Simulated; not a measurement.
# Bands of SiC along high-symmetry lines

A single layer of SiC with a hexagonal cell, flat; a = 3.081 Å in the plane. The bands below were taken from a PBEsol calculation by the program (a plane-wave cutoff of 420 eV and 9 × 9 × 1 k-points). Dots are the computed points. Zero is the top of the valence band.

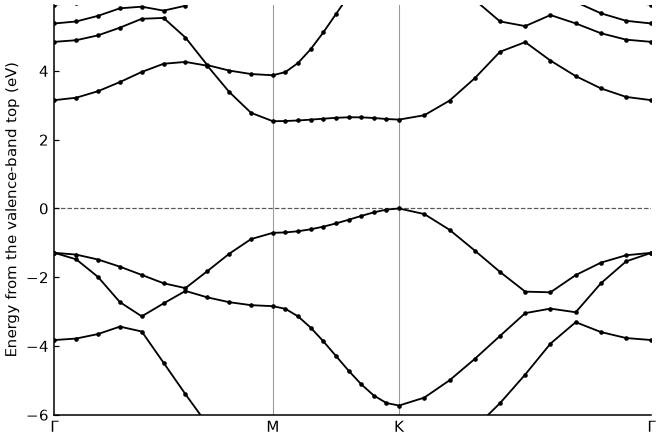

On the lines shown, the highest filled state is at K, the lowest empty one at M. That makes an indirect gap of 2.54 eV. Vertical transitions start at 2.58 eV, at K. Gaps from PBEsol tend to fall short of measured ones, often by a third or more.

| point | highest filled (eV) | lowest empty (eV) | difference (eV) |
| --- | --- | --- | --- |
| Γ | −1.29 | 3.15 | 4.44 |
| M | −0.71 | 2.54 | 3.25 |
| K | 0.00 | 2.58 | 2.58 |

Measured cost: 1 s on 4 threads of Intel Xeon 6975P-C (Granite Rapids), shared host (SCF and bands, PBEsol, SiC, 2 atoms, k-mesh 9×9×1, cutoff 420 eV).
